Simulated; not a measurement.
# I(V) of Au(111) + 1 layer Cd(0001) / 4.0 Å vacuum / Au(111)

Aim: the current through Au(111) + 1 layer Cd(0001) / 4.0 Å vacuum / Au(111) against voltage, with the density solved under bias.

Program: an electronic-structure code. Level of theory: plane-wave DFT, PBE, PAW files; density and current solved under bias between two reservoirs (Landauer), atoms on ideal sites; PAW set soft_1. Results are calculated unless marked as measured.

## 1. The starting structure

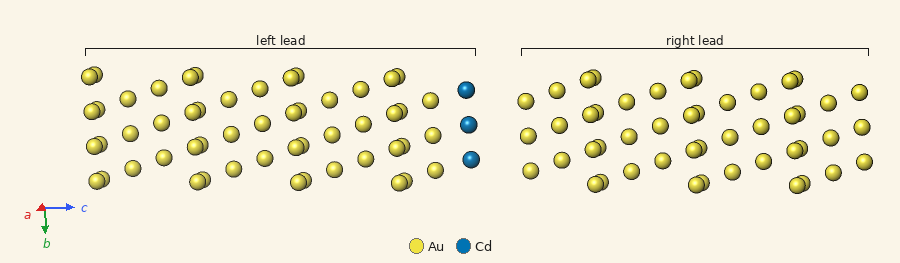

Start, viewed from the side, with the c axis across the page; gold yellow, cadmium blue. 1×3×1 cells are drawn. Some periodic images of atoms are drawn too.

The cell holds 23 atoms: 22 Au and 1 Cd. Its edges and angles: a = 2.884 Å, b = 2.884 Å, c = 67.767 Å, α = 90.0°, β = 90.0°, γ = 120.0°. It derives from Au and Cd. Regions: left lead, 12 atoms (11 Au and 1 Cd); right lead, 11 atoms (11 Au). Vacuum lies along c.

## 2. Current against voltage

The density is solved on a 8×8 mesh with one point along the slab's normal, since vacuum closes the cell; the transmission takes a finer 18×18 mesh, because tunnelling weighs small parts of the zone. The current is taken at 300 K, and the energy step of 0.036 eV resolves that Fermi function; the density is filled with the wider smearing of 0.1 eV, which the coarser mesh needs. The outer part of each lead acts as a reservoir. Both signs of the bias are run because the two electrodes differ.

input.yaml

```yaml
crystal:
  lattice:
    - [2.8837582304, 0.0, 0.0]
    - [-1.4418791152, 2.4974078859, 0.0]
    - [0.0, 0.0, 67.767444631]
  atoms:
    - { symbol: Au, position: [0.0, 0.0, 0.1032944364] }
    - { symbol: Au, position: [0.3333333333, 0.6666666667, 0.1380394198] }
    - { symbol: Au, position: [0.6666666667, 0.3333333333, 0.1727844031] }
    - { symbol: Au, position: [0.0, 0.0, 0.2075293865] }
    - { symbol: Au, position: [0.3333333333, 0.6666666667, 0.2422743698] }
    - { symbol: Au, position: [0.6666666667, 0.3333333333, 0.2770193532] }
    - { symbol: Au, position: [0.0, 0.0, 0.3117643365] }
    - { symbol: Au, position: [0.3333333333, 0.6666666667, 0.3465093199] }
    - { symbol: Au, position: [0.6666666667, 0.3333333333, 0.3812543032] }
    - { symbol: Au, position: [0.0, 0.0, 0.4159992866] }
    - { symbol: Au, position: [0.3333333333, 0.6666666667, 0.4507442699] }
    - { symbol: Cd, position: [0.6666666667, 0.3333333333, 0.4902303379] }
    - { symbol: Au, position: [0.3333333333, 0.6666666667, 0.5492557301] }
    - { symbol: Au, position: [0.6666666667, 0.3333333333, 0.5840007134] }
    - { symbol: Au, position: [0.0, 0.0, 0.6187456968] }
    - { symbol: Au, position: [0.3333333333, 0.6666666667, 0.6534906801] }
    - { symbol: Au, position: [0.6666666667, 0.3333333333, 0.6882356635] }
    - { symbol: Au, position: [0.0, 0.0, 0.7229806468] }
    - { symbol: Au, position: [0.3333333333, 0.6666666667, 0.7577256302] }
    - { symbol: Au, position: [0.6666666667, 0.3333333333, 0.7924706135] }
    - { symbol: Au, position: [0.0, 0.0, 0.8272155969] }
    - { symbol: Au, position: [0.3333333333, 0.6666666667, 0.8619605802] }
    - { symbol: Au, position: [0.6666666667, 0.3333333333, 0.8967055636] }
kpoints:
  mp_grid: { grid: [8, 8, 1] }
hamiltonian:
  xc: pbe
  pseudopotentials: { kind: paw, paw: { folder: soft_1 } }
scf:
  occupations: { method: fermi_dirac, width: 0.1 }
  max_iter: 80
output:
  current_voltage:
    leads: [[4, 5], [16, 17]]
    bias: [0.5, -0.5, 1.0, -1.0]
    kmesh: [18, 18]
    de: 0.036
    electrode_ends: [11, 12]
  write_potential: true
  write_density: true
  volumetric_format: npy
  elf: true
```

Run with:

```sh
dft run input.yaml --threads 4 --pin off --max-ram 15360MiB --backend cpu --events-out ev --progress --plain --runs-dir out
```

Numbers of over 12 decimals in the logs are rounded to 6 here.

What it wrote:

```text
Engine: dft, aarch64-unknown-linux-gnu
Pseudopotentials: kind: paw
Pseudopotential: Au, paw, valence charge 19, recommended cutoff 420 eV (normal), soft_1/Au.paw
Pseudopotential: Cd, paw, valence charge 20, recommended cutoff 420 eV (normal), soft_1/Cd.paw
Functional definition: PBE
  parameter kappa = 0.804
  parameter beta = 0.066725
  exchange = pbe_x(kappa = kappa, mu = beta*pi^2/3)
  correlation = pbe_c(beta = beta)
Crystal: 23 atoms, lattice volume = 488.056 Å³
Basis set: ecut = 420 eV, 9551 PW (Γ)
Bands: 263, of which v1, the nominal top of the filled ones, is band 219 counted from 1 (218 counted from 0)
Symmetry: 6 space group operations
Space group: P3m1 (ITA 156), of the structure as read, at distance tolerance 7.9e-5 Å
k-points: 10 of 64 (time reversal used)
Non-local potential: Au, projectors of the file, l = 0: 3, l = 1: 2, l = 2: 2, l = 3: 1
Non-local potential: Cd, projectors of the file, l = 0: 3, l = 1: 2, l = 2: 2, l = 3: 1
PAW form: soft (Blöchl's): semilocal exchange-correlation on the pseudo side does not see the compensation charge
PAW one-centre angular grid: Au, 590 points (default); XC on 64 Gauss nodes
PAW one-centre angular grid: Cd, 590 points (default); XC on 64 Gauss nodes
Initial wavefunctions: pseudopotential atomic-orbital guess
Functional: x = pbe(κ = 0.804, μ = 0.219515), c = pbe(β = 0.066725)
SCF iter   1: F=—  HF=-297585.160178 eV  |F-HF|=—  |Δ(HF+E_count)|=         —  Δρ=5.96e-2  dr2=2.13e1  ethr=3.10e-3  ⟨swp⟩=5.6  Hψ=9005  notcnv=0  defer=114
preconditioner: auto → LDOS  [metal: Δε(μ)=0.025 eV  Ē_g=10.100 eV  σ=0.100 eV  W_gap=0.06  n_scr=170 (ndim 8)  ℏωp=26.8 eV  f_vac=0.181  D(μ)=10.82/eV (n_scr^D=42)  β→1.0]
SCF iter   2: F=—  HF=-297583.981857 eV  |F-HF|=—  |Δ(HF+E_count)|=    1.18e0  Δρ=5.64e-2  dr2=1.43e1  ethr=3.10e-3  ⟨swp⟩=3.0  Hψ=5211  notcnv=0  defer=278
SCF iter   3: F=—  HF=-297579.601314 eV  |F-HF|=—  |Δ(HF+E_count)|=    4.38e0  Δρ=6.04e-3  dr2=2.15e-1  ethr=3.10e-3  ⟨swp⟩=2.1  Hψ=4455  notcnv=0  defer=281
SCF iter   4: F=—  HF=-297579.549526 eV  |F-HF|=—  |Δ(HF+E_count)|=   5.18e-2  Δρ=1.40e-3  dr2=1.36e-2  ethr=4.91e-5  ⟨swp⟩=2.7  Hψ=5218  notcnv=0  defer=281
SCF iter   5: F=—  HF=-297579.548435 eV  |F-HF|=—  |Δ(HF+E_count)|=   1.09e-3  Δρ=5.25e-4  dr2=1.24e-3  ethr=3.10e-6  ⟨swp⟩=2.6  Hψ=4555  notcnv=0  defer=281
SCF iter   6: F=—  HF=-297579.548627 eV  |F-HF|=—  |Δ(HF+E_count)|=   1.93e-4  Δρ=1.33e-4  dr2=1.05e-4  ethr=2.83e-7  ⟨swp⟩=3.0  Hψ=5011  notcnv=0  defer=281
SCF iter   7: F=—  HF=-297579.548632 eV  |F-HF|=—  |Δ(HF+E_count)|=   4.50e-6  Δρ=4.02e-5  dr2=1.05e-5  ethr=2.41e-8  ⟨swp⟩=2.7  Hψ=4983  notcnv=0  defer=281
SCF iter   8: F=—  HF=-297579.549023 eV  |F-HF|=—  |Δ(HF+E_count)|=   3.91e-4  Δρ=1.07e-5  dr2=1.02e-6  ethr=2.40e-9  ⟨swp⟩=2.3  Hψ=4444  notcnv=0  defer=281
SCF iter   9: F=-297579.549023 eV  HF=-297579.549023 eV  |F-HF|=4.33e-8  |Δ(HF+E_count)|=   2.25e-7  Δρ=3.81e-6  dr2=8.79e-8  ethr=2.28e-11  ⟨swp⟩=15.2  Hψ=12832  notcnv=0
SCF 1 converged in 9 iterations: F = -297579.549023 eV  dr2 = 8.79e-8
  greatest PAW one-centre occupation: 1.000 electrons in one spin orbital (limit 2), on the Cd atom at site 11 (counted from 0), in its partial waves of l = 0
bias +0 V, iteration  1: dr2 8.92e-2 eV, mean Fermi level 15.4929 eV
bias +0 V, iteration  2: dr2 1.62e-3 eV, mean Fermi level 15.4844 eV
bias +0 V, iteration  3: dr2 3.19e-4 eV, mean Fermi level 15.4906 eV
bias +0 V, iteration  4: dr2 1.03e-5 eV, mean Fermi level 15.4897 eV
bias +0 V, iteration  5: dr2 9.09e-7 eV, mean Fermi level 15.4901 eV
bias +0 V, iteration  6: dr2 1.07e-7 eV, mean Fermi level 15.4902 eV
bias +0 V, iteration  7: dr2 1.31e-8 eV, mean Fermi level 15.4903 eV
bias +0.5 V, iteration  1: dr2 1.05e2 eV, mean Fermi level 15.5105 eV
bias +0.5 V, iteration  2: dr2 1.45e1 eV, mean Fermi level 15.4825 eV
bias +0.5 V, iteration  3: dr2 3.89e-1 eV, mean Fermi level 15.4845 eV
bias +0.5 V, iteration  4: dr2 1.70e-3 eV, mean Fermi level 15.4835 eV
bias +0.5 V, iteration  5: dr2 8.37e-5 eV, mean Fermi level 15.4829 eV
bias +0.5 V, iteration  6: dr2 1.82e-5 eV, mean Fermi level 15.4831 eV
bias +0.5 V, iteration  7: dr2 3.86e-6 eV, mean Fermi level 15.4831 eV
bias +0.5 V, iteration  8: dr2 1.70e-7 eV, mean Fermi level 15.4831 eV
bias +0.5 V, iteration  9: dr2 4.11e-8 eV, mean Fermi level 15.4831 eV
bias -0.5 V, iteration  1: dr2 1.22e-3 eV, mean Fermi level 15.4979 eV
bias -0.5 V, iteration  2: dr2 9.78e-5 eV, mean Fermi level 15.4980 eV
bias -0.5 V, iteration  3: dr2 2.84e-5 eV, mean Fermi level 15.4977 eV
bias -0.5 V, iteration  4: dr2 2.37e-6 eV, mean Fermi level 15.4977 eV
bias -0.5 V, iteration  5: dr2 6.93e-8 eV, mean Fermi level 15.4977 eV
bias +1 V, iteration  1: dr2 3.57e-2 eV, mean Fermi level 15.4768 eV
bias +1 V, iteration  2: dr2 1.84e-3 eV, mean Fermi level 15.4734 eV
bias +1 V, iteration  3: dr2 9.77e-4 eV, mean Fermi level 15.4726 eV
bias +1 V, iteration  4: dr2 3.15e-5 eV, mean Fermi level 15.4734 eV
bias +1 V, iteration  5: dr2 9.05e-6 eV, mean Fermi level 15.4733 eV
bias +1 V, iteration  6: dr2 1.03e-6 eV, mean Fermi level 15.4732 eV
bias +1 V, iteration  7: dr2 1.45e-7 eV, mean Fermi level 15.4732 eV
bias +1 V, iteration  8: dr2 1.43e-8 eV, mean Fermi level 15.4732 eV
bias -1 V, iteration  1: dr2 8.31e-2 eV, mean Fermi level 15.5080 eV
bias -1 V, iteration  2: dr2 2.33e-3 eV, mean Fermi level 15.5056 eV
bias -1 V, iteration  3: dr2 9.93e-4 eV, mean Fermi level 15.5044 eV
bias -1 V, iteration  4: dr2 7.75e-5 eV, mean Fermi level 15.5054 eV
bias -1 V, iteration  5: dr2 4.96e-6 eV, mean Fermi level 15.5052 eV
bias -1 V, iteration  6: dr2 8.07e-7 eV, mean Fermi level 15.5051 eV
bias -1 V, iteration  7: dr2 1.35e-7 eV, mean Fermi level 15.5051 eV
bias -1 V, iteration  8: dr2 2.20e-8 eV, mean Fermi level 15.5051 eV
transmission: 115 of 1147 steps passed
transmission: 231 of 1147 steps passed
[...]
transmission: 1295 of 1295 steps passed
WARN: The output density's exchange-correlation potential varies sharply where the density is thin. Do not read a vacuum level from v_tot or v_xc, or from such a field of the output density. On a cell that repeats whose density bears no net charge and no dipole along the vacuum's axis use v_es (v_loc + v_h of the components); under efield.dipole_correction with no amplitude use v_es + v_field, which holds any externa [...]
SCF converged after 9 iterations
Free energy (F): -297579.549023 eV
Harris-Foulkes:  -297579.549023 eV  (|F-HF|=4.33e-8)
Internal energy: -297579.249412 eV  (E = F + TS)
E sigma→0 (E₀):  -297579.399218 eV
Entropy (-TS):   -0.299611 eV (-13.027 meV/atom)
Fermi energy:    15.482272 eV
--- Per-component energies (eV) ---
  E_band       = -7066.893095
  E_kinetic    = 13162.922817
  E_local      = -742205.071955  (includes V_loc(G=0)·N_el)
  E_nonlocal   = 2274.915332
  E_hartree    = 367462.059477
  E_xc         = -4896.598069
  E_vxc        = -5953.158070  (∫ρ·V_xc dr)
  E_paw        = -218193.475876  (= ΣΔE_a)
  E_vpaw       = -9270.612305  (= ΣTr[D̂ρ^β])
  E_aug_tail   = 0.037738  (compensation charges beyond the density's cutoff)
  E_ewald      = 284815.961123
  E_smearing   = -0.299611  (= −TS)
  E_closure    = 0.000000  (closes the sum)
  Σ components = -297579.549023   (vs F -297579.549023, Δ=0.00e0)
--- Band table (eV; the first three rows and the last of 10) ---
  k-point 0: bands = [... 215 lower, 13.2183, 13.2691, 13.2691, 13.3875, 13.3875, 13.3991, 13.4190, 13.4190, ... 40 higher]
  k-point 1: bands = [... 215 lower, 13.2417, 13.2896, 13.3205, 13.4143, 13.4441, 13.5169, 13.5288, 13.6569, ... 40 higher]
  k-point 2: bands = [... 215 lower, 13.4651, 13.4928, 13.5294, 13.5788, 13.5907, 14.0398, 14.1596, 14.7430, ... 40 higher]
  k-point 9: bands = [... 215 lower, 17.6028, 17.6354, 17.8410, 17.8528, 17.9168, 17.9679, 18.2528, 18.2920, ... 40 higher]
--- Current–voltage curve ---
  leads      : [4, 5] from 7.00 to 30.55 and [16, 17] from 37.22 to 60.77 Å, reservoirs outside 21.98 and 45.78
  electrodes : end at 33.22 and 37.22 Å
  density    : 280 bands, filled at a thermal energy of 1.000e-1 eV; current at 300 K
  bias (V)   current (A)   every other point   every other energy   edges, levels   drop (V)   electrons moved   misfit (meV)   iterations
        +0      0.0000e0            0.0000e0             0.0000e0        0.0000e0     +0.000            0.00e0           48.5   7
      +0.5     7.4402e-6           8.1251e-6            7.4402e-6      9.5980e-12     +0.439           8.58e-3           50.3   9
      -0.5    -7.2012e-6          -7.8631e-6           -7.2012e-6      9.0168e-12     -0.438          -8.60e-3           48.0   5
        +1     1.4242e-5           1.4648e-5            1.4242e-5      1.1494e-10     +0.875           1.50e-2           54.9   8
        -1    -1.3518e-5          -1.3750e-5           -1.3518e-5      1.3745e-11     -0.892          -1.75e-2           46.4   8
  At 0 V the conductance is 1.5183e-5 S, 2.1082e14 S/m².
```

The job ended after 11 min (4 threads of Arm Neoverse V1, shared host; peak memory 3.7 GiB).

In the SCF lines HF is the Harris–Foulkes energy and dr2 the Hartree energy of the density residual, in eV; the loop may stop once dr2 is under the threshold and the program's other checks hold. Hψ counts applications of the Hamiltonian.

Numbers from this step:

- free energy: -297579.5490 eV
- energy at zero smearing: -297579.3992 eV
- Fermi energy: 15.48 eV
- conductance at 0 V: 2.11e14 S/m²
- conductance at 0 V per cell: 0.1960 G₀
- current at 0.5 V: 7.44e-6 A
- voltage drop at 0.5 V: 0.4387 V
- current at -0.5 V: -7.20e-6 A
- voltage drop at -0.5 V: -0.4385 V
- current at 1 V: 1.42e-5 A
- voltage drop at 1 V: 0.8754 V
- current at -1 V: -1.35e-5 A
- voltage drop at -1 V: -0.8924 V
- cell area: 7.202 Å²
- I/V at the lowest positive bias, per cell: 0.1921 G₀

Cell area 7.202 Å². Table of current through one cell, I by bias:

```
bias (V)  current through one cell, I (μA)
  -1.000                             -13.5
  -0.500                             -7.20
   0.000                                 0
   0.500                              7.44
   1.000                              14.2
```

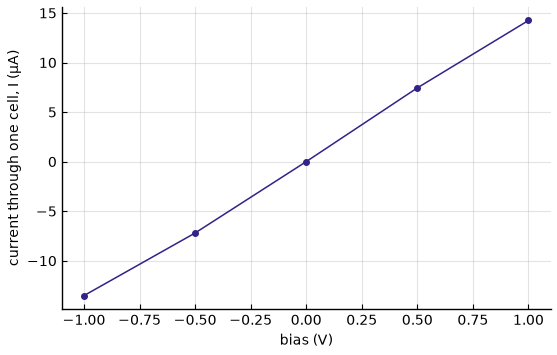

Current through one cell, I, plotted against bias.

Curves for up to five of the biases; the window between the two Fermi levels is ±V/2. The transmission per spin, zone mean by energy, zero at the mean Fermi level; read off at these points:

```csv
energy (eV),0 V,0.5 V,-0.5 V,1 V,-1 V
-0.60,-,-,-,0.178,0.163
-0.40,-,0.184,0.180,0.183,0.172
-0.25,0.188,0.188,0.184,0.185,0.178
-0.20,0.190,0.189,0.186,0.184,0.176
-0.04,0.195,0.194,0.188,0.179,0.173
0.00,0.196,0.195,0.188,0.180,0.174
0.11,0.198,0.192,0.184,0.178,0.167
0.20,0.197,0.194,0.186,0.181,0.171
0.25,0.195,0.195,0.187,0.185,0.174
0.40,-,0.191,0.185,0.193,0.181
0.60,-,-,-,0.200,0.187
0.68,-,-,-,0.201,0.188
```

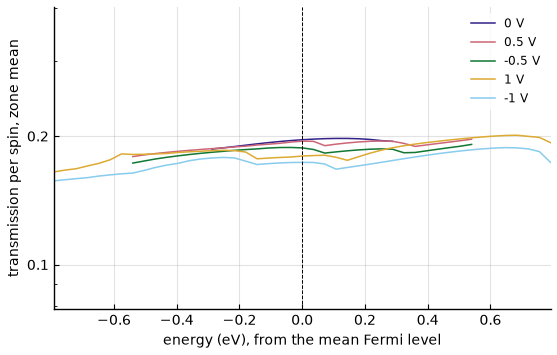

Transmission per spin, zone mean against energy.

Table of open channels of the leads at 0 V, zone mean by energy, zero at the Fermi level:

| energy (eV) | channels left | channels right |
| --- | --- | --- |
| -0.288 | 0.806 | 0.769 |
| -0.252 | 0.806 | 0.806 |
| -0.216 | 0.806 | 0.806 |
| -0.180 | 0.806 | 0.806 |
| -0.144 | 0.806 | 0.806 |
| -0.108 | 0.806 | 0.806 |
| -0.072 | 0.806 | 0.806 |
| -0.036 | 0.806 | 0.806 |
| 0.000 | 0.806 | 0.806 |
| 0.036 | 0.806 | 0.806 |
| 0.072 | 0.806 | 0.806 |
| 0.108 | 0.806 | 0.806 |
| 0.144 | 0.806 | 0.806 |
| 0.180 | 0.806 | 0.806 |
| 0.216 | 0.806 | 0.806 |
| 0.252 | 0.806 | 0.806 |
| 0.288 | 0.806 | 0.787 |

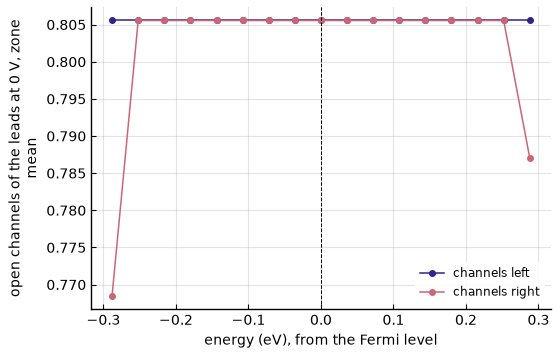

Open channels of the leads at 0 V, zone mean against energy.

Hartree potential energy less that at 0 V, planar mean against z:

| z (Å) | 0.5 V (eV) | -0.5 V (eV) | 1 V (eV) | -1 V (eV) |
| --- | --- | --- | --- | --- |
| 0 | -0.00676 | 0.00486 | -0.0113 | 0.0129 |
| 10 | 0.238 | -0.237 | 0.476 | -0.476 |
| 20 | 0.209 | -0.207 | 0.418 | -0.423 |
| 30 | 0.205 | -0.204 | 0.394 | -0.411 |
| 40 | -0.238 | 0.238 | -0.472 | 0.478 |
| 50 | -0.228 | 0.226 | -0.458 | 0.459 |
| 60 | -0.250 | 0.252 | -0.504 | 0.506 |

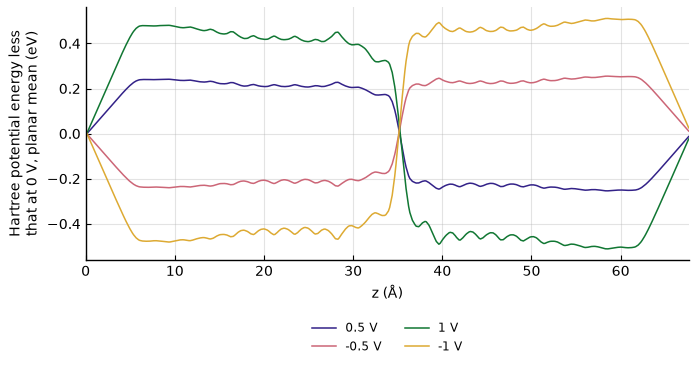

Hartree potential energy less that at 0 V, planar mean against z.

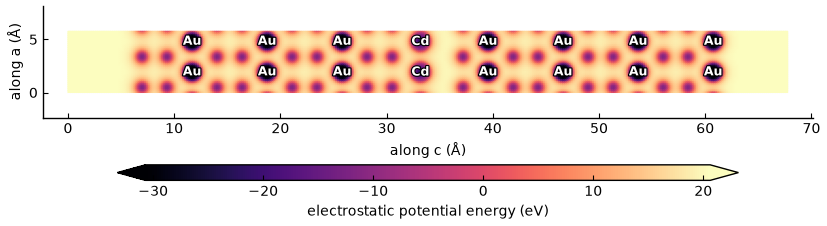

Electrostatic potential energy in the ca plane at fractional y = 0.333, with atoms of Au and Cd within 0.2 Å of it. With pseudopotentials it is smooth inside the atoms' cores, unlike the true potential.

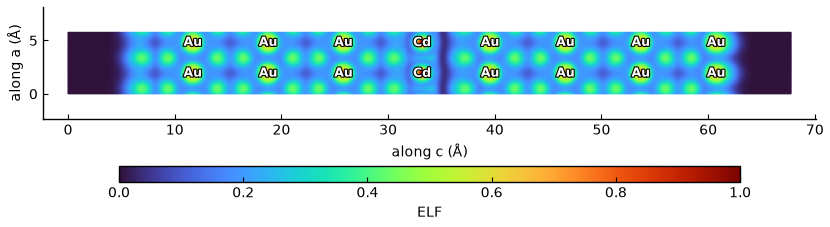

ELF in the ca plane at fractional y = 0.333, with atoms of Au and Cd within 0.2 Å of it. It is the smooth field of the valence electrons, not physical close to the nuclei.

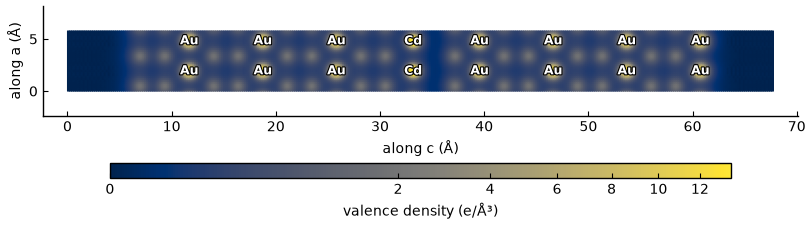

Valence density in the ca plane at fractional y = 0.333, with atoms of Au and Cd within 0.2 Å of it. It is the smooth field of the valence electrons, not physical close to the nuclei. The colour scale is stretched toward low values.

The biased cycles converged, and the potential of a lead differs from one period to the next by at most 55 meV, more than the few hundredths of an eV wanted.

By hand: at 1 V the transmission averages 0.184 per spin between −V/2 and V/2, so I ≈ G0 T V = 7.748×10⁻⁵ S × 0.184 × 1 V = 1.4e-5 A, against 1.4e-5 A from the program's sum.

## 3. Slope of the curve

This step: plane-wave DFT, PBE, PAW files; density and current solved under bias between two reservoirs (Landauer), differences of the sweep; PAW set soft_1.

Table of dI/dV by differences by bias:

```csv
bias (V),dI/dV by differences (G0 a cell)
-0.750,0.163
-0.250,0.186
0.250,0.192
0.750,0.176
```

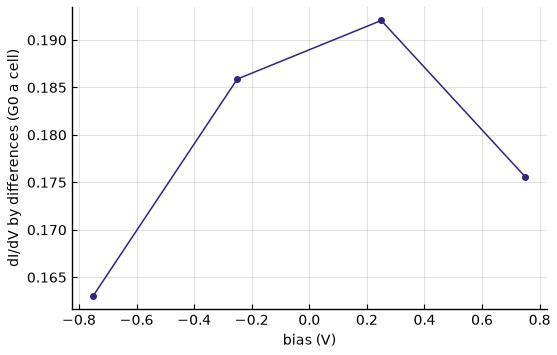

dI/dV by differences against bias.

Rectification, by row:

```csv
|V| (V),I(+V) / |I(-V)|
0.5,1.033
1,1.054
```

## 4. Outcome

| Property | Result |
| --- | --- |
| conductance at 0 V | 2.1e14 S/m² |
| current density at -1 V | -1.88e14 A/m² |
| current density at -0.5 V | -1.00e14 A/m² |
| current density at 0.5 V | 1.03e14 A/m² |
| current density at 1 V | 1.98e14 A/m² |
| voltage drop at 1 V | 0.875 V |

In words: The junction passes 2.0e14 A/m² at 1 V and has a conductance of 2.1e14 S/m² at 0 V. With 0.20 G0 per surface cell the junction lies between tunnelling and contact. 87.5 % of the bias falls between the cuts in the two leads at 1 V, the rest at the reservoirs. From 0.5 to 1 V in size, I/V changes by a factor of 0.96 on the positive branch (near linear) and 0.94 on the negative one (near linear). At ±1 V the two directions differ by 5.4 % (6.5 % on the half mesh), too little to show a rectification. The leads' potential fails to repeat by up to 55 meV, more than the few hundredths of an eV wanted. On every other k-point the current differs by up to 9.2 % (at 0.5 V), a sign, though no proof, that the mesh serves. Spin-orbit coupling is left out, which matters for Au. Cd(0001) is compressed by 3.2 % in plane to fit Au(111).

[Logs are printed without paths, hosts, clocks, repeated set-up lines and the standing remarks that a program may print on its own settings, such as how far it seeks lower states.]

[Hosts, paths, dates, database ids (printed as entryN), source tags and the programs' standing remarks are cut or masked in the printed files.]
